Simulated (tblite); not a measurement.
**C2H7Bi (BiMe2H): IPEA1-xTB**

What is the vertical singlet–triplet gap of C2H7Bi (BiMe2H) at IPEA1-xTB? 

Program for the calculation: tblite 0.8.0.

6 further runs of the same task are left out: 6 set aside as unsound or not needed.

## Step 1: The structure to begin with

C2H7Bi has 10 atoms, charge 0, and is taken as a singlet. SMILES: `[H][Bi]([CH3])[CH3]`. The shape comes from GFN2-xTB, which is rough for such elements, and wasn't checked as a minimum.

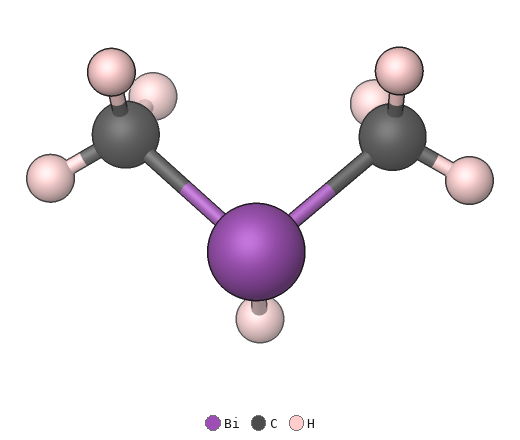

The structure, seen from a chosen angle (bismuth purple, carbon dark grey, hydrogen pink).

## Step 2: Energy and forces at IPEA1-xTB

molecule.xyz reads:

```xyz
10

Bi    -0.362330    -0.627950     1.219560
C      1.536170    -0.612490    -0.027530
H      2.146150     0.238590     0.248050
H      1.272670    -0.541130    -1.072910
H      2.097770    -1.523140     0.136220
C     -1.289220     1.034880    -0.019250
H     -2.365840     1.019110     0.087090
H     -1.032570     0.889970    -1.058250
H     -0.911570     1.993590     0.313020
H     -1.091240    -1.871430     0.174000
```

run.py reads:

```python
import json
import numpy as np
from ase.io import read
from tblite.ase import TBLite
from ase.units import Hartree
from ase.units import Debye

system = read("molecule.xyz")
start = system.get_positions()

system.calc = TBLite(
    method="IPEA1-xTB",
    charge=0,
    accuracy=0.1,
    spin_polarization=1.0,
    verbosity=0,
)
print(f"Energy: {system.get_potential_energy() / Hartree:.6f} Eh")
print(f"Dipole: {np.linalg.norm(system.get_dipole_moment()) / Debye:.4f} D")
print("Charges:", np.round(system.get_charges(), 4))
print("Forces (eV/angstrom):")
for a, F in zip(system, system.get_forces()):
    print(f"{a.symbol:<2} {F[0]:11.6f} {F[1]:11.6f} {F[2]:11.6f}")
json.dump(dict(energy=system.get_potential_energy(), forces=system.get_forces().tolist(), dipole=system.get_dipole_moment().tolist(), charges=system.get_charges().tolist(),
               symbols=system.get_chemical_symbols(), start=start.tolist(), final=system.positions.tolist()), open("results.json", "w"))
```

The run is started by

```console
$ python run.py
```

Output:

```text
Energy: -11.134402 Eh
Dipole: 0.8910 D
Charges: [ 0.1658 -0.1094  0.0195  0.0167  0.0216 -0.1094  0.0214  0.017   0.0196
 -0.0628]
Forces (eV/angstrom):
Bi   -0.415668   -0.719203   -0.314575
C     0.155622    0.045257   -0.155295
H    -0.004311    0.187529    0.164733
H    -0.155344    0.029904   -0.269060
H     0.013737   -0.250473    0.153298
C    -0.036635    0.164003   -0.135811
H    -0.246998   -0.123703    0.131413
H     0.124371   -0.116616   -0.286250
H     0.159786    0.092350    0.183569
H     0.405440    0.690952    0.527979
```

It took 2.8 s on 1 thread of Intel Xeon at 2.50GHz (Skylake/Cascade Lake), shared host; peak memory 0.091 GiB.

## Step 3: The triplet, same level

xtb_job.py reads:

```python
# IPEA1-xTB energy and gradient
import json
import numpy as np
from tblite.interface import Calculator
from tblite.interface import symbols_to_numbers

geometry = """
Bi    -0.362330    -0.627950     1.219560
C      1.536170    -0.612490    -0.027530
H      2.146150     0.238590     0.248050
H      1.272670    -0.541130    -1.072910
H      2.097770    -1.523140     0.136220
C     -1.289220     1.034880    -0.019250
H     -2.365840     1.019110     0.087090
H     -1.032570     0.889970    -1.058250
H     -0.911570     1.993590     0.313020
H     -1.091240    -1.871430     0.174000
"""
lines = [l.split() for l in geometry.strip().splitlines()]
symbols = [l[0] for l in lines]
numbers = np.array(symbols_to_numbers(symbols))
positions = np.array([l[1:4] for l in lines], float) / 0.529177210903

tb = Calculator("IPEA1-xTB", numbers, positions, charge=0, uhf=2)
tb.set("accuracy", 0.1)
tb.add("spin-polarization", 1.0)
result = tb.singlepoint()

print(f"E(total): {result.get('energy') * 627.5095:.8f} kcal/mol")
eps = np.atleast_2d(result.get("orbital-energies")) * 27.211386
occ = np.atleast_2d(result.get("orbital-occupations"))
filled = occ.sum(axis=0) if eps.shape[0] == 1 else occ[0]
homo = np.nonzero(filled > 0.5)[0].max()
print(f"HOMO {eps[0, homo]:.4f} eV")
if homo + 1 < eps.shape[1]:
    print(f"LUMO {eps[0, homo + 1]:.4f} eV, gap {eps[0, homo + 1] - eps[0, homo]:.4f} eV")
mu = result.get("dipole") * 2.541746
print(f"|mu|: {np.linalg.norm(mu):.4f} D, components " + " ".join(f"{c:.4f}" for c in mu))
q = result.get("charges")
g = result.get("gradient")
print("atom     charge      dE/dx        dE/dy        dE/dz   (Eh/bohr)")
for i, s in enumerate(symbols):
    print(f"{s:<2}{i + 1:<3} {q[i]:9.4f} {g[i, 0]:12.7f} {g[i, 1]:12.7f} {g[i, 2]:12.7f}")
print(f"gradient norm {np.linalg.norm(g):.6f} Eh/bohr")
out = {k: np.asarray(result.get(k)).tolist() for k in ("energy", "gradient", "charges", "dipole", "orbital-energies", "orbital-occupations")}
out.update(symbols=symbols, positions=(positions * 0.529177210903).tolist())
json.dump(out, open("results.json", "w"))
```

The run is started by

```console
$ python xtb_job.py
```

Output:

```text
------------------------------------------------------------
  cycle        total energy    energy error   density error
------------------------------------------------------------
      1     -10.66288617428  -1.0831646E+01   3.5622356E-01
      2     -10.66758668543  -4.7005112E-03   2.0881882E-01
      3     -10.76226600594  -9.4679321E-02   1.9766281E-01
      4     -10.88588874357  -1.2362274E-01   4.9397852E-02
      5     -10.89654526370  -1.0656520E-02   4.1283982E-02
      6     -10.89527894654   1.2663172E-03   4.3840627E-02
      7     -10.91396144036  -1.8682494E-02   6.9903731E-03
      8     -10.91421200392  -2.5056356E-04   3.4717567E-03
      9     -10.91423879734  -2.6793418E-05   1.8016887E-03
     10     -10.91423709714   1.7001995E-06   1.5411270E-03
     11     -10.91424561819  -8.5210538E-06   6.1653151E-04
     12     -10.91424621651  -5.9831955E-07   3.0358548E-04
     13     -10.91424692719  -7.1067869E-07   1.6585443E-04
     14     -10.91424696434  -3.7143709E-08   1.4279626E-04
     15     -10.91424700774  -4.3401254E-08   8.2125542E-05
     16     -10.91424706073  -5.2993144E-08   5.2904411E-05
     17     -10.91424707177  -1.1037029E-08   2.3757858E-05
     18     -10.91424707321  -1.4461961E-09   1.1103727E-05
     19     -10.91424707366  -4.4764548E-10   1.4911553E-06
------------------------------------------------------------

 total:                                   0.023 sec
E(total): -6848.79372407 kcal/mol
HOMO -5.8596 eV
LUMO -5.7286 eV, gap 0.1310 eV
|mu|: 3.5247 D, components -0.8998 -1.5149 3.0526
atom     charge      dE/dx        dE/dy        dE/dz   (Eh/bohr)
Bi1      0.3335    0.0083203    0.0143639    0.0197572
C 2     -0.0274   -0.0408587    0.0032383    0.0068633
H 3     -0.0467    0.0056692    0.0016759   -0.0048372
H 4     -0.0365    0.0142044    0.0011911   -0.0031787
H 5     -0.0422    0.0025532    0.0000651   -0.0022135
C 6     -0.0280    0.0231889   -0.0336176    0.0057845
H 7     -0.0415   -0.0007467    0.0024110   -0.0023394
H 8     -0.0357   -0.0066306    0.0127660   -0.0027414
H 9     -0.0465   -0.0012544    0.0054206   -0.0041836
H 10    -0.0290   -0.0044455   -0.0075143   -0.0129112
gradient norm 0.069964 Eh/bohr
```

Run time: 0.54 s. Hardware: 1 thread of Intel Xeon at 2.50GHz (Skylake/Cascade Lake), shared host.

## Step 4: Outcome

Level: IPEA1-xTB.

| quantity | value |
| --- | --- |
| singlet: total energy | -11.13440 Eh |
| singlet: dipole moment | 0.89 D |
| singlet: largest force on an atom | 0.959 eV/Å |
| triplet: total energy | -10.91425 Eh |
| triplet: dipole moment | 3.52 D |
| triplet: HOMO energy (as the program lists it) | -5.86 eV |
| triplet: LUMO energy (as the program lists it) | -5.73 eV |
| triplet: largest force on an atom | 2.137 eV/Å |
| vertical energy of the triplet above the singlet | 5.991 eV |

In words: At this shape the triplet lies 5.99 eV (138 kcal/mol) above the singlet. The largest force (singlet) is 0.96 eV/Å: the shape isn't a stationary point for this species at this level.
